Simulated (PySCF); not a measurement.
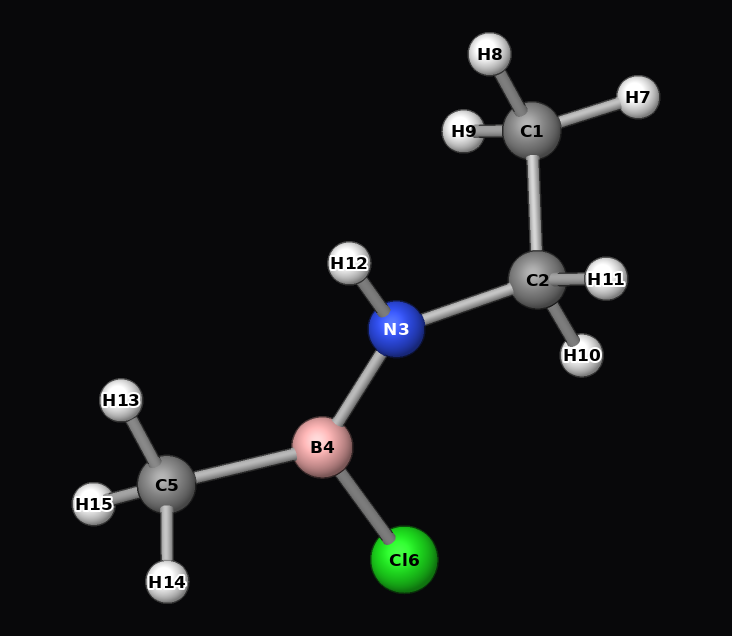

The questions are on isotropic NMR shieldings of the C atoms. Computed geometry: GFN2-xTB optimisation. No frequency run is at hand to confirm it as a minimum. Method: GIAO PBE0/pcSseg-1 NMR shielding, non-relativistic, gas phase (PySCF 2.14.0).

List the isotropic NMR shieldings of the C atoms.

| atom | σ (ppm) |
| --- | --- |
| C1 | 166.2 |
| C2 | 145.2 |
| C5 | 179.8 |

The geometry is semi-empirical. Around B such bond lengths and angles can be off by a tenth of an ångström or more and by several degrees, and values that hang on the shape move with them.

Cost: the PBE0/pcSseg-1 NMR shielding run behind this (15 atoms in its input) needed 17 s (wall time) on one thread of Arm Neoverse V1, with a peak memory of 0.72 GiB. The host was shared with other jobs.
